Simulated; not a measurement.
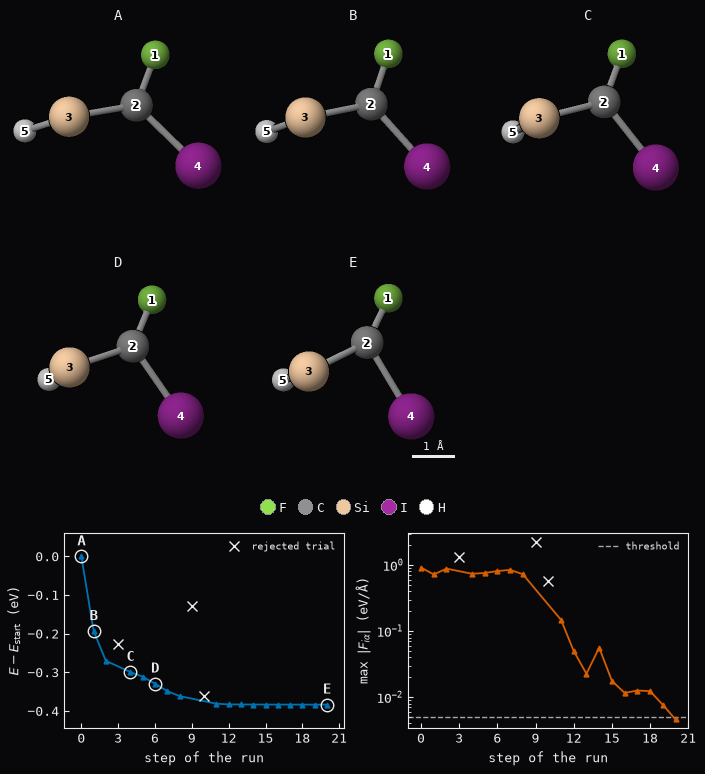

Frames of a relaxation of CHFISi (charge +1), marked on the history of the run. The picture is a ball-and-stick view, seen face on.

Method: RKS PBE0-D4/def2-TZVP.

Input file:
```yaml
crystal:
  periodic: [false, false, false]
  atoms:
    - {symbol: F, position_ang: [0.059030, -1.380840, 1.043980]}
    - {symbol: C, position_ang: [-0.171770, -0.501260, 0.110880]}
    - {symbol: Si, position_ang: [0.393930, 1.250430, 0.368340]}
    - {symbol: I, position_ang: [-1.841080, -0.937580, -1.058700]}
    - {symbol: H, position_ang: [1.559890, 1.569240, -0.464490]}
basis:
  gaussian: {orbitals: def2-TZVP}
total_charge: 1
hamiltonian: {xc: pbe0, dispersion: d4}
relax: {f_tol: 0.005, max_steps: 200}
```

Run as
```bash
dft run in.yaml --threads 2 --pin off --events-out ev --progress --plain --max-ram 4352MiB
```

What happens along the run?

After 17 accepted moves (20 points after the start) the energy has fallen by 0.383 eV. Largest force component: 0.92 eV/Å at the start, 0.0046 eV/Å at the end. The line search rejected the trial steps at points 3, 9, 10 of the run, counted from 0. The largest move after the best rigid fit is that of H5, 0.60 Å. Largest moves by element: H 0.60 Å, I 0.54 Å, Si 0.32 Å, C 0.29 Å, F 0.20 Å. Among the contacts that change: Si3–I4 3.438 → 2.902 Å, Si3–H5 1.468 → 1.523 Å, F1–C2 1.303 → 1.256 Å, C2–Si3 1.859 → 1.845 Å. Bond angles that change, for instance: C2–Si3–H5 111.6° → 83.0°, Si3–C2–I4 121.2° → 95.2°, F1–C2–Si3 118.9° → 143.8°. From step 0 to 1: H5 moves most (0.19 Å), energy −0.193 eV. From step 1 to 4: H5 moves most (0.28 Å), energy −0.106 eV. From step 4 to 6: H5 moves most (0.15 Å), energy −0.030 eV. From step 6 to 20: Si3 moves most (0.14 Å), energy −0.054 eV.

```json
{"step": "0", "E − E(0), eV": "0.0000", "largest force component, eV/Å": "0.9168", "note": ""}
{"step": "1", "E − E(0), eV": "-0.1933", "largest force component, eV/Å": "0.7206", "note": ""}
{"step": "2", "E − E(0), eV": "-0.2702", "largest force component, eV/Å": "0.8830", "note": ""}
{"step": "3", "E − E(0), eV": "-0.2273", "largest force component, eV/Å": "1.3251", "note": "rejected"}
{"step": "4", "E − E(0), eV": "-0.2990", "largest force component, eV/Å": "0.7379", "note": ""}
{"step": "5", "E − E(0), eV": "-0.3112", "largest force component, eV/Å": "0.7579", "note": ""}
{"step": "6", "E − E(0), eV": "-0.3291", "largest force component, eV/Å": "0.8111", "note": ""}
{"step": "7", "E − E(0), eV": "-0.3485", "largest force component, eV/Å": "0.8451", "note": ""}
{"step": "8", "E − E(0), eV": "-0.3612", "largest force component, eV/Å": "0.7259", "note": ""}
{"step": "9", "E − E(0), eV": "-0.1292", "largest force component, eV/Å": "2.2612", "note": "rejected"}
{"step": "10", "E − E(0), eV": "-0.3606", "largest force component, eV/Å": "0.5836", "note": "rejected"}
{"step": "11", "E − E(0), eV": "-0.3810", "largest force component, eV/Å": "0.1483", "note": ""}
{"step": "12", "E − E(0), eV": "-0.3827", "largest force component, eV/Å": "0.0499", "note": ""}
{"step": "13", "E − E(0), eV": "-0.3830", "largest force component, eV/Å": "0.0226", "note": ""}
{"step": "14", "E − E(0), eV": "-0.3831", "largest force component, eV/Å": "0.0562", "note": ""}
{"step": "15", "E − E(0), eV": "-0.3832", "largest force component, eV/Å": "0.0177", "note": ""}
{"step": "16", "E − E(0), eV": "-0.3833", "largest force component, eV/Å": "0.0116", "note": ""}
{"step": "17", "E − E(0), eV": "-0.3833", "largest force component, eV/Å": "0.0126", "note": ""}
{"step": "18", "E − E(0), eV": "-0.3833", "largest force component, eV/Å": "0.0123", "note": ""}
{"step": "19", "E − E(0), eV": "-0.3833", "largest force component, eV/Å": "0.0077", "note": ""}
{"step": "20", "E − E(0), eV": "-0.3834", "largest force component, eV/Å": "0.0046", "note": ""}
```

Run time: the PBE0-D4/def2-TZVP relaxation behind this (5 atoms in its input) took 78 s on 2 threads of Arm Neoverse V2. The host was shared, so the time is rough. The program was a development build.
